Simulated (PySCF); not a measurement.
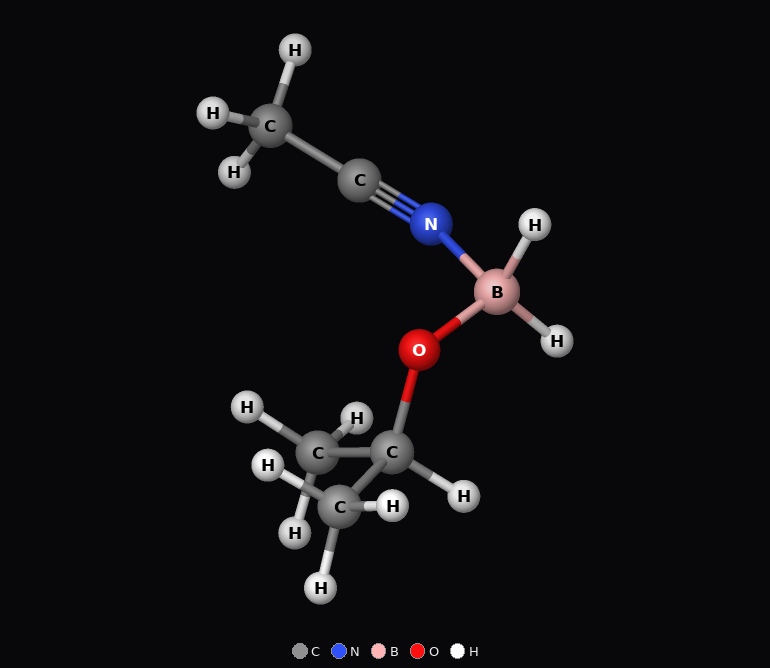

Geometry: an end point of a reaction path computed with GFN2-xTB. Level of theory: PBE0/pcSseg-1, gas phase (PySCF 2.14.0).

### Give the HOMO energy (Kohn–Sham orbital) at this level.

−6.72 eV.

### Estimate the dipole moment.

7.06 D.

### Give the HOMO–LUMO gap at this level.

6.08 eV.

Cost: the PBE0/pcSseg-1 NMR shielding run behind this (20 atoms in its input) took 30 s (wall time) on one thread of Intel Xeon Platinum 8488C, with a peak memory of 0.89 GiB. The host was shared with other jobs.
